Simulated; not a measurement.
# Molecular dynamics of AlSnH₂ClOF₂ (part 1 of 3)

The run: molecular dynamics of AlSnH₂ClOF₂. Method and program: RKS PBE-D4/def2-SVP.

It belongs to a series of runs on one base structure; here: dynamics from the highest image of the converged band. Figures and captions count atoms from 1; the log counts them from 0 in places.

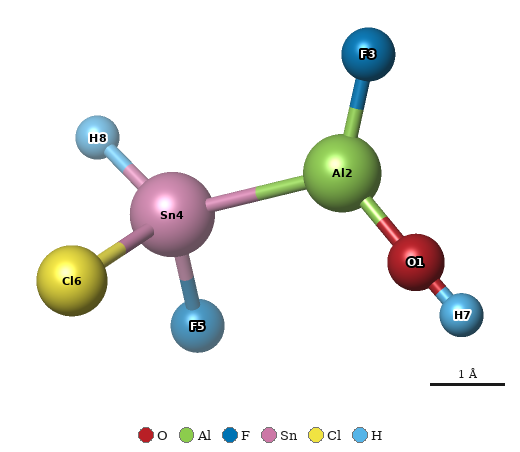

**Figure 1.** The structure as given in the input (ball-and-stick view, seen at a tilt; atoms are numbered from 1 in the order of the input). Sticks mark near contacts. Bond lengths as drawn: Al–F 1.67 Å, Al–O 1.66 Å, Al–Sn 2.64 Å, Cl–Sn 2.38 Å, F–Sn 1.97 Å, H–O 0.96 Å and H–Sn 1.73 Å.

### Results in brief

| quantity | value |
| --- | --- |
| outcome | finished |
| mean temperature over the second half | 202 K |
| trajectory | 200 steps, 100 fs |
| ensemble | nve |
| temperature in the input | 300.0 K |
| time step | 0.5 fs |
| potential energy (last step) | −32441.7184 eV |
| mean-field energy (last step) | −32441.5187 eV |
| largest force (length of the vector) (last step) | 2.096 eV/Å |
| hardware | 2 threads of Intel Xeon (Sapphire Rapids), 16 GiB of memory available, shared host |
| wall time | 4.9 min (CPU time 9.4 min) |
| peak memory | 0.17 GiB |

### Notes

So short a trajectory is not equilibrated.

### Input file
```yaml
crystal:
  periodic: [false, false, false]
  atoms:
    - { symbol: O, position_ang: [0.70527, -2.236504, 0.029369] }
    - { symbol: Al, position_ang: [1.103858, -0.656701, -0.298194] }
    - { symbol: F, position_ang: [2.649072, -0.192271, -0.745353] }
    - { symbol: Sn, position_ang: [-0.688038, 1.269422, -0.026086] }
    - { symbol: F, position_ang: [-2.36999, 0.551517, -0.751696] }
    - { symbol: Cl, position_ang: [-1.079834, 1.46092, 2.315896] }
    - { symbol: H, position_ang: [0.391072, -3.141769, 0.054065] }
    - { symbol: H, position_ang: [-0.61921, 2.888285, -0.633802] }
basis:
  gaussian: { orbitals: def2-SVP }
hamiltonian:
  xc: pbe
  dispersion: d4
md:
  timestep: 0.5
  n_steps: 200
  ensemble: nve
  temperature: 300.0
  initial_velocities: maxwell_boltzmann
  seed: 10441
```

Command:
```bash
dft run input.yaml --threads 2 --pin off --max-ram 3072MiB --backend cpu --events-out ev --progress --plain --runs-dir out
```

### Log
```
Engine: dft, x86_64-unknown-linux-gnu
Functional definition: PBE
  parameter kappa = 0.804
  parameter beta = 0.06672455060314922
  exchange = pbe_x(kappa = kappa, mu = beta*pi^2/3)
  correlation = pbe_c(beta = beta)
1234 factors; their error is unknown
mean field evaluation 1: about -32430.7158 eV, gradient 7.9e1 eV
mean field evaluation 2: about -32296.1195 eV, gradient 2.5e2 eV
mean field evaluation 4: about -32440.1181 eV, gradient 3.0e1 eV
mean field evaluation 8: about -32441.6602 eV, gradient 2.6e-1 eV
mean field evaluation 16: about -32441.6049 eV, gradient 3.7e-4 eV
mean field -32441.60489388 eV, -1192.2069901406 hartree, gradient 4.4e-5 eV, S^2 0.000000; 0 other end points of the search recorded, 0 dependent functions left out
the calculation of the forces begins
reference -32441.60494181 eV, -1192.2069919018 hartree; 40, 40 occupied and 74, 74 virtual orbitals, 1234 factors
md step     0: t =     0.00 fs  T =   300.0 K  F+E_penalty+E_count = -32441.80793497 eV  E_kin = 0.232668 eV  conserved = -32441.57526697 eV  (29 SCF iters)
these checks for a lower state are left out or cut short: starts, cluster_reference, orbital_swaps, neighbouring_geometries, increment
1234 factors; their error is unknown
mean field -32441.60255443 eV, -1192.2069041674 hartree, gradient 9.8e-6 eV, S^2 0.000000; 0 other end points of the search recorded, 0 dependent functions left out
the calculation of the forces begins
reference -32441.60260234 eV, -1192.2069059280 hartree; 40, 40 occupied and 74, 74 virtual orbitals, 1234 factors
md step     1: t =     0.50 fs  T =   296.9 K  F+E_penalty+E_count = -32441.80549739 eV  E_kin = 0.230263 eV  conserved = -32441.57523479 eV  (30 SCF iters)
[... from here on the SCF iterations and repeated set-up lines of each step are left out, up to the last step ...]
md step     2: t =     1.00 fs  T =   288.1 K  F+E_penalty+E_count = -32441.79860320 eV  E_kin = 0.223464 eV  conserved = -32441.57513936 eV  (30 SCF iters)
md step     3: t =     1.50 fs  T =   275.6 K  F+E_penalty+E_count = -32441.78873538 eV  E_kin = 0.213712 eV  conserved = -32441.57502302 eV  (30 SCF iters)
md step     4: t =     2.00 fs  T =   261.4 K  F+E_penalty+E_count = -32441.77770173 eV  E_kin = 0.202766 eV  conserved = -32441.57493617 eV  (31 SCF iters)
md step     5: t =     2.50 fs  T =   247.5 K  F+E_penalty+E_count = -32441.76686609 eV  E_kin = 0.191960 eV  conserved = -32441.57490639 eV  (30 SCF iters)
md step     6: t =     3.00 fs  T =   234.4 K  F+E_penalty+E_count = -32441.75673326 eV  E_kin = 0.181813 eV  conserved = -32441.57492071 eV  (30 SCF iters)
md step     7: t =     3.50 fs  T =   222.0 K  F+E_penalty+E_count = -32441.74713078 eV  E_kin = 0.172189 eV  conserved = -32441.57494141 eV  (30 SCF iters)
md step     8: t =     4.00 fs  T =   210.0 K  F+E_penalty+E_count = -32441.73777313 eV  E_kin = 0.162837 eV  conserved = -32441.57493577 eV  (30 SCF iters)
md step     9: t =     4.50 fs  T =   198.4 K  F+E_penalty+E_count = -32441.72875871 eV  E_kin = 0.153860 eV  conserved = -32441.57489833 eV  (30 SCF iters)
md step    10: t =     5.00 fs  T =   188.0 K  F+E_penalty+E_count = -32441.72067376 eV  E_kin = 0.145826 eV  conserved = -32441.57484776 eV  (30 SCF iters)
md step    11: t =     5.50 fs  T =   179.9 K  F+E_penalty+E_count = -32441.71430751 eV  E_kin = 0.139494 eV  conserved = -32441.57481317 eV  (30 SCF iters)
md step    12: t =     6.00 fs  T =   174.6 K  F+E_penalty+E_count = -32441.71019637 eV  E_kin = 0.135378 eV  conserved = -32441.57481826 eV  (30 SCF iters)
md step    13: t =     6.50 fs  T =   172.0 K  F+E_penalty+E_count = -32441.70825106 eV  E_kin = 0.133381 eV  conserved = -32441.57487019 eV  (29 SCF iters)
md step    14: t =     7.00 fs  T =   171.1 K  F+E_penalty+E_count = -32441.70763636 eV  E_kin = 0.132679 eV  conserved = -32441.57495708 eV  (30 SCF iters)
md step    15: t =     7.50 fs  T =   170.1 K  F+E_penalty+E_count = -32441.70695555 eV  E_kin = 0.131905 eV  conserved = -32441.57505095 eV  (29 SCF iters)
md step    16: t =     8.00 fs  T =   167.1 K  F+E_penalty+E_count = -32441.70469695 eV  E_kin = 0.129582 eV  conserved = -32441.57511533 eV  (31 SCF iters)
md step    17: t =     8.50 fs  T =   160.8 K  F+E_penalty+E_count = -32441.69980919 eV  E_kin = 0.124690 eV  conserved = -32441.57511938 eV  (31 SCF iters)
md step    18: t =     9.00 fs  T =   151.0 K  F+E_penalty+E_count = -32441.69218120 eV  E_kin = 0.117127 eV  conserved = -32441.57505455 eV  (30 SCF iters)
md step    19: t =     9.50 fs  T =   139.0 K  F+E_penalty+E_count = -32441.68276875 eV  E_kin = 0.107824 eV  conserved = -32441.57494487 eV  (30 SCF iters)
md step    20: t =    10.00 fs  T =   126.8 K  F+E_penalty+E_count = -32441.67321947 eV  E_kin = 0.098380 eV  conserved = -32441.57483980 eV  (31 SCF iters)
md step    21: t =    10.50 fs  T =   116.5 K  F+E_penalty+E_count = -32441.66512464 eV  E_kin = 0.090339 eV  conserved = -32441.57478517 eV  (30 SCF iters)
md step    22: t =    11.00 fs  T =   109.0 K  F+E_penalty+E_count = -32441.65932296 eV  E_kin = 0.084528 eV  conserved = -32441.57479477 eV  (31 SCF iters)
md step    23: t =    11.50 fs  T =   104.3 K  F+E_penalty+E_count = -32441.65569482 eV  E_kin = 0.080853 eV  conserved = -32441.57484170 eV  (31 SCF iters)
md step    24: t =    12.00 fs  T =   101.4 K  F+E_penalty+E_count = -32441.65356039 eV  E_kin = 0.078680 eV  conserved = -32441.57488078 eV  (30 SCF iters)
md step    25: t =    12.50 fs  T =    99.9 K  F+E_penalty+E_count = -32441.65236011 eV  E_kin = 0.077481 eV  conserved = -32441.57487891 eV  (30 SCF iters)
md step    26: t =    13.00 fs  T =    99.7 K  F+E_penalty+E_count = -32441.65215317 eV  E_kin = 0.077319 eV  conserved = -32441.57483415 eV  (30 SCF iters)
md step    27: t =    13.50 fs  T =   101.7 K  F+E_penalty+E_count = -32441.65365990 eV  E_kin = 0.078890 eV  conserved = -32441.57476993 eV  (30 SCF iters)
md step    28: t =    14.00 fs  T =   107.3 K  F+E_penalty+E_count = -32441.65790233 eV  E_kin = 0.083183 eV  conserved = -32441.57471981 eV  (30 SCF iters)
md step    29: t =    14.50 fs  T =   117.3 K  F+E_penalty+E_count = -32441.66567869 eV  E_kin = 0.090967 eV  conserved = -32441.57471141 eV  (30 SCF iters)
md step    30: t =    15.00 fs  T =   132.0 K  F+E_penalty+E_count = -32441.67712486 eV  E_kin = 0.102369 eV  conserved = -32441.57475596 eV  (29 SCF iters)
md step    31: t =    15.50 fs  T =   150.5 K  F+E_penalty+E_count = -32441.69153061 eV  E_kin = 0.116685 eV  conserved = -32441.57484578 eV  (30 SCF iters)
md step    32: t =    16.00 fs  T =   170.9 K  F+E_penalty+E_count = -32441.70746930 eV  E_kin = 0.132515 eV  conserved = -32441.57495470 eV  (30 SCF iters)
md step    33: t =    16.50 fs  T =   191.0 K  F+E_penalty+E_count = -32441.72321099 eV  E_kin = 0.148164 eV  conserved = -32441.57504739 eV  (30 SCF iters)
md step    34: t =    17.00 fs  T =   209.1 K  F+E_penalty+E_count = -32441.73728021 eV  E_kin = 0.162187 eV  conserved = -32441.57509314 eV  (30 SCF iters)
md step    35: t =    17.50 fs  T =   224.2 K  F+E_penalty+E_count = -32441.74893329 eV  E_kin = 0.173852 eV  conserved = -32441.57508171 eV  (30 SCF iters)
md step    36: t =    18.00 fs  T =   236.3 K  F+E_penalty+E_count = -32441.75830741 eV  E_kin = 0.183274 eV  conserved = -32441.57503382 eV  (29 SCF iters)
md step    37: t =    18.50 fs  T =   246.4 K  F+E_penalty+E_count = -32441.76611251 eV  E_kin = 0.191123 eV  conserved = -32441.57498957 eV  (30 SCF iters)
md step    38: t =    19.00 fs  T =   255.4 K  F+E_penalty+E_count = -32441.77302696 eV  E_kin = 0.198044 eV  conserved = -32441.57498296 eV  (29 SCF iters)
md step    39: t =    19.50 fs  T =   263.3 K  F+E_penalty+E_count = -32441.77919219 eV  E_kin = 0.204175 eV  conserved = -32441.57501712 eV  (29 SCF iters)
md step    40: t =    20.00 fs  T =   269.6 K  F+E_penalty+E_count = -32441.78417066 eV  E_kin = 0.209110 eV  conserved = -32441.57506076 eV  (30 SCF iters)
md step    41: t =    20.50 fs  T =   273.8 K  F+E_penalty+E_count = -32441.78739540 eV  E_kin = 0.212321 eV  conserved = -32441.57507479 eV  (30 SCF iters)
md step    42: t =    21.00 fs  T =   275.6 K  F+E_penalty+E_count = -32441.78875657 eV  E_kin = 0.213718 eV  conserved = -32441.57503867 eV  (30 SCF iters)
md step    43: t =    21.50 fs  T =   275.9 K  F+E_penalty+E_count = -32441.78891309 eV  E_kin = 0.213951 eV  conserved = -32441.57496184 eV  (30 SCF iters)
md step    44: t =    22.00 fs  T =   276.3 K  F+E_penalty+E_count = -32441.78914488 eV  E_kin = 0.214268 eV  conserved = -32441.57487649 eV  (29 SCF iters)
md step    45: t =    22.50 fs  T =   278.6 K  F+E_penalty+E_count = -32441.79085574 eV  E_kin = 0.216037 eV  conserved = -32441.57481919 eV  (30 SCF iters)
md step    46: t =    23.00 fs  T =   283.9 K  F+E_penalty+E_count = -32441.79499548 eV  E_kin = 0.220179 eV  conserved = -32441.57481608 eV  (29 SCF iters)
md step    47: t =    23.50 fs  T =   292.4 K  F+E_penalty+E_count = -32441.80164604 eV  E_kin = 0.226773 eV  conserved = -32441.57487290 eV  (30 SCF iters)
md step    48: t =    24.00 fs  T =   302.9 K  F+E_penalty+E_count = -32441.80991875 eV  E_kin = 0.234944 eV  conserved = -32441.57497454 eV  (29 SCF iters)
md step    49: t =    24.50 fs  T =   313.4 K  F+E_penalty+E_count = -32441.81818732 eV  E_kin = 0.243098 eV  conserved = -32441.57508967 eV  (30 SCF iters)
md step    50: t =    25.00 fs  T =   321.6 K  F+E_penalty+E_count = -32441.82458460 eV  E_kin = 0.249405 eV  conserved = -32441.57517972 eV  (29 SCF iters)
md step    51: t =    25.50 fs  T =   325.4 K  F+E_penalty+E_count = -32441.82760741 eV  E_kin = 0.252393 eV  conserved = -32441.57521403 eV  (30 SCF iters)
md step    52: t =    26.00 fs  T =   324.2 K  F+E_penalty+E_count = -32441.82660184 eV  E_kin = 0.251418 eV  conserved = -32441.57518377 eV  (30 SCF iters)
md step    53: t =    26.50 fs  T =   318.2 K  F+E_penalty+E_count = -32441.82190664 eV  E_kin = 0.246797 eV  conserved = -32441.57510950 eV  (30 SCF iters)
md step    54: t =    27.00 fs  T =   308.8 K  F+E_penalty+E_count = -32441.81455313 eV  E_kin = 0.239521 eV  conserved = -32441.57503217 eV  (30 SCF iters)
md step    55: t =    27.50 fs  T =   297.4 K  F+E_penalty+E_count = -32441.80566347 eV  E_kin = 0.230675 eV  conserved = -32441.57498822 eV  (30 SCF iters)
md step    56: t =    28.00 fs  T =   284.9 K  F+E_penalty+E_count = -32441.79590733 eV  E_kin = 0.220920 eV  conserved = -32441.57498778 eV  (30 SCF iters)
md step    57: t =    28.50 fs  T =   271.2 K  F+E_penalty+E_count = -32441.78535268 eV  E_kin = 0.210343 eV  conserved = -32441.57500924 eV  (29 SCF iters)
md step    58: t =    29.00 fs  T =   256.3 K  F+E_penalty+E_count = -32441.77377764 eV  E_kin = 0.198760 eV  conserved = -32441.57501780 eV  (30 SCF iters)
md step    59: t =    29.50 fs  T =   240.1 K  F+E_penalty+E_count = -32441.76118252 eV  E_kin = 0.186193 eV  conserved = -32441.57498936 eV  (30 SCF iters)
md step    60: t =    30.00 fs  T =   223.4 K  F+E_penalty+E_count = -32441.74814585 eV  E_kin = 0.173223 eV  conserved = -32441.57492260 eV  (30 SCF iters)
md step    61: t =    30.50 fs  T =   207.6 K  F+E_penalty+E_count = -32441.73582885 eV  E_kin = 0.160991 eV  conserved = -32441.57483759 eV  (30 SCF iters)
md step    62: t =    31.00 fs  T =   194.6 K  F+E_penalty+E_count = -32441.72566178 eV  E_kin = 0.150899 eV  conserved = -32441.57476247 eV  (30 SCF iters)
md step    63: t =    31.50 fs  T =   185.9 K  F+E_penalty+E_count = -32441.71889763 eV  E_kin = 0.144176 eV  conserved = -32441.57472204 eV  (30 SCF iters)
md step    64: t =    32.00 fs  T =   182.4 K  F+E_penalty+E_count = -32441.71622003 eV  E_kin = 0.141492 eV  conserved = -32441.57472800 eV  (30 SCF iters)
md step    65: t =    32.50 fs  T =   184.1 K  F+E_penalty+E_count = -32441.71754070 eV  E_kin = 0.142762 eV  conserved = -32441.57477898 eV  (30 SCF iters, 3 dispersion substeps)
md step    66: t =    33.00 fs  T =   189.8 K  F+E_penalty+E_count = -32441.72202825 eV  E_kin = 0.147169 eV  conserved = -32441.57485954 eV  (29 SCF iters, 3 dispersion substeps)
md step    67: t =    33.50 fs  T =   197.8 K  F+E_penalty+E_count = -32441.72836209 eV  E_kin = 0.153418 eV  conserved = -32441.57494432 eV  (30 SCF iters, 3 dispersion substeps)
md step    68: t =    34.00 fs  T =   206.5 K  F+E_penalty+E_count = -32441.73513668 eV  E_kin = 0.160130 eV  conserved = -32441.57500701 eV  (30 SCF iters, 3 dispersion substeps)
md step    69: t =    34.50 fs  T =   214.4 K  F+E_penalty+E_count = -32441.74128112 eV  E_kin = 0.166249 eV  conserved = -32441.57503195 eV  (29 SCF iters, 3 dispersion substeps)
md step    70: t =    35.00 fs  T =   220.9 K  F+E_penalty+E_count = -32441.74631902 eV  E_kin = 0.171298 eV  conserved = -32441.57502133 eV  (30 SCF iters, 3 dispersion substeps)
md step    71: t =    35.50 fs  T =   226.1 K  F+E_penalty+E_count = -32441.75033601 eV  E_kin = 0.175339 eV  conserved = -32441.57499707 eV  (30 SCF iters, 3 dispersion substeps)
md step    72: t =    36.00 fs  T =   230.4 K  F+E_penalty+E_count = -32441.75365001 eV  E_kin = 0.178661 eV  conserved = -32441.57498930 eV  (30 SCF iters, 3 dispersion substeps)
md step    73: t =    36.50 fs  T =   233.8 K  F+E_penalty+E_count = -32441.75637125 eV  E_kin = 0.181357 eV  conserved = -32441.57501399 eV  (30 SCF iters, 3 dispersion substeps)
md step    74: t =    37.00 fs  T =   236.1 K  F+E_penalty+E_count = -32441.75815245 eV  E_kin = 0.183089 eV  conserved = -32441.57506299 eV  (28 SCF iters, 3 dispersion substeps)
md step    75: t =    37.50 fs  T =   236.2 K  F+E_penalty+E_count = -32441.75830653 eV  E_kin = 0.183199 eV  conserved = -32441.57510732 eV  (29 SCF iters, 3 dispersion substeps)
md step    76: t =    38.00 fs  T =   233.5 K  F+E_penalty+E_count = -32441.75622962 eV  E_kin = 0.181113 eV  conserved = -32441.57511630 eV  (30 SCF iters, 3 dispersion substeps)
md step    77: t =    38.50 fs  T =   227.9 K  F+E_penalty+E_count = -32441.75185580 eV  E_kin = 0.176780 eV  conserved = -32441.57507560 eV  (29 SCF iters, 3 dispersion substeps)
md step    78: t =    39.00 fs  T =   220.3 K  F+E_penalty+E_count = -32441.74587286 eV  E_kin = 0.170879 eV  conserved = -32441.57499350 eV  (29 SCF iters, 3 dispersion substeps)
md step    79: t =    39.50 fs  T =   212.4 K  F+E_penalty+E_count = -32441.73959544 eV  E_kin = 0.164700 eV  conserved = -32441.57489580 eV  (29 SCF iters, 3 dispersion substeps)
md step    80: t =    40.00 fs  T =   206.0 K  F+E_penalty+E_count = -32441.73457108 eV  E_kin = 0.159758 eV  conserved = -32441.57481339 eV  (29 SCF iters, 3 dispersion substeps)
md step    81: t =    40.50 fs  T =   202.9 K  F+E_penalty+E_count = -32441.73209696 eV  E_kin = 0.157325 eV  conserved = -32441.57477178 eV  (29 SCF iters, 3 dispersion substeps)
md step    82: t =    41.00 fs  T =   203.8 K  F+E_penalty+E_count = -32441.73281916 eV  E_kin = 0.158035 eV  conserved = -32441.57478377 eV  (30 SCF iters, 3 dispersion substeps)
md step    83: t =    41.50 fs  T =   208.5 K  F+E_penalty+E_count = -32441.73653548 eV  E_kin = 0.161690 eV  conserved = -32441.57484576 eV  (30 SCF iters, 3 dispersion substeps)
md step    84: t =    42.00 fs  T =   215.7 K  F+E_penalty+E_count = -32441.74225662 eV  E_kin = 0.167318 eV  conserved = -32441.57493866 eV  (30 SCF iters, 3 dispersion substeps)
md step    85: t =    42.50 fs  T =   223.7 K  F+E_penalty+E_count = -32441.74850990 eV  E_kin = 0.173477 eV  conserved = -32441.57503333 eV  (30 SCF iters, 3 dispersion substeps)
md step    86: t =    43.00 fs  T =   230.4 K  F+E_penalty+E_count = -32441.75379979 eV  E_kin = 0.178700 eV  conserved = -32441.57509952 eV  (29 SCF iters, 3 dispersion substeps)
md step    87: t =    43.50 fs  T =   234.6 K  F+E_penalty+E_count = -32441.75707532 eV  E_kin = 0.181957 eV  conserved = -32441.57511839 eV  (29 SCF iters, 3 dispersion substeps)
md step    88: t =    44.00 fs  T =   235.9 K  F+E_penalty+E_count = -32441.75801643 eV  E_kin = 0.182924 eV  conserved = -32441.57509202 eV  (30 SCF iters, 3 dispersion substeps)
md step    89: t =    44.50 fs  T =   234.6 K  F+E_penalty+E_count = -32441.75699534 eV  E_kin = 0.181951 eV  conserved = -32441.57504385 eV  (30 SCF iters, 3 dispersion substeps)
md step    90: t =    45.00 fs  T =   231.7 K  F+E_penalty+E_count = -32441.75471308 eV  E_kin = 0.179707 eV  conserved = -32441.57500604 eV  (29 SCF iters, 3 dispersion substeps)
md step    91: t =    45.50 fs  T =   227.8 K  F+E_penalty+E_count = -32441.75170698 eV  E_kin = 0.176706 eV  conserved = -32441.57500100 eV  (30 SCF iters, 3 dispersion substeps)
md step    92: t =    46.00 fs  T =   223.1 K  F+E_penalty+E_count = -32441.74802299 eV  E_kin = 0.172998 eV  conserved = -32441.57502525 eV  (30 SCF iters, 3 dispersion substeps)
md step    93: t =    46.50 fs  T =   216.9 K  F+E_penalty+E_count = -32441.74326287 eV  E_kin = 0.168208 eV  conserved = -32441.57505439 eV  (30 SCF iters, 3 dispersion substeps)
md step    94: t =    47.00 fs  T =   208.7 K  F+E_penalty+E_count = -32441.73695307 eV  E_kin = 0.161893 eV  conserved = -32441.57506041 eV  (30 SCF iters, 3 dispersion substeps)
md step    95: t =    47.50 fs  T =   198.5 K  F+E_penalty+E_count = -32441.72898202 eV  E_kin = 0.153955 eV  conserved = -32441.57502747 eV  (30 SCF iters, 3 dispersion substeps)
md step    96: t =    48.00 fs  T =   186.8 K  F+E_penalty+E_count = -32441.71984622 eV  E_kin = 0.144886 eV  conserved = -32441.57496007 eV  (29 SCF iters, 3 dispersion substeps)
md step    97: t =    48.50 fs  T =   175.0 K  F+E_penalty+E_count = -32441.71058868 eV  E_kin = 0.135710 eV  conserved = -32441.57487836 eV  (30 SCF iters)
md step    98: t =    49.00 fs  T =   164.6 K  F+E_penalty+E_count = -32441.70249254 eV  E_kin = 0.127686 eV  conserved = -32441.57480662 eV  (30 SCF iters)
md step    99: t =    49.50 fs  T =   157.2 K  F+E_penalty+E_count = -32441.69668809 eV  E_kin = 0.121922 eV  conserved = -32441.57476599 eV  (31 SCF iters)
md step   100: t =    50.00 fs  T =   153.5 K  F+E_penalty+E_count = -32441.69381688 eV  E_kin = 0.119050 eV  conserved = -32441.57476705 eV  (29 SCF iters)
```
